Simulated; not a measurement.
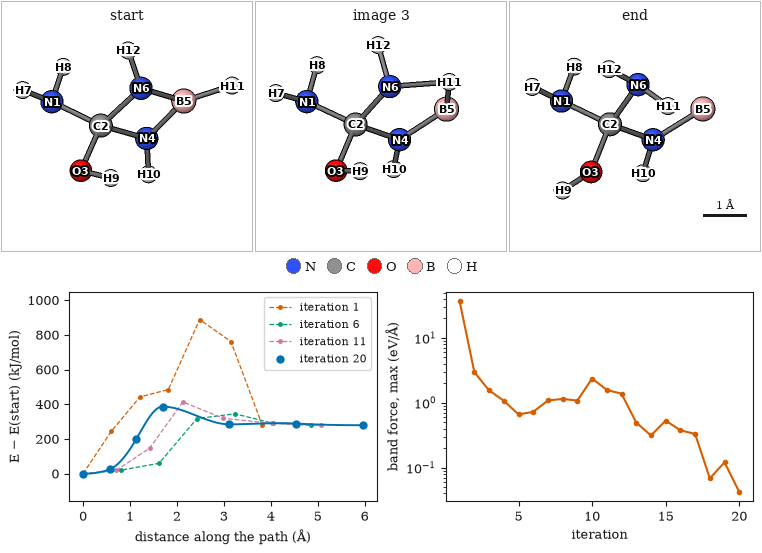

NEB run on CH₆BN₃O. Images are numbered from 0 (start) to 6 (end). The plot follows the band through its iterations. Style: ball-and-stick. Shown at a tilt.

Computed with RKS PBE0-D4/cc-pVDZ. Settings: 5 movable images; climbing image; force threshold 0.05 eV/Å; iteration limit 53; starting path through a guess of the saddle point.

> How did the profile develop, and is the result final?

The run is converged, with reservations. The band converged in 20 iterations. The largest component of the band force went from 37 to 0.042 eV/Å. The climbing image converged on the top of the path. Its vibrational analysis gives one imaginary mode (1339i cm⁻¹), as a transition state must have. The first iteration put the highest image at 888.8 kJ/mol. Forward barrier 386.9 kJ/mol, backward barrier 107.4 kJ/mol, with image 3 at the top; the reaction energy is +279.5 kJ/mol.

Time and hardware: of two timed runs behind this, the shorter needed 3.6 min of wall time and the longer 7.4 min, on 2 threads of Intel Xeon Platinum 8259CL (Skylake/Cascade Lake). The hosts were shared with other jobs. The program was a development build.
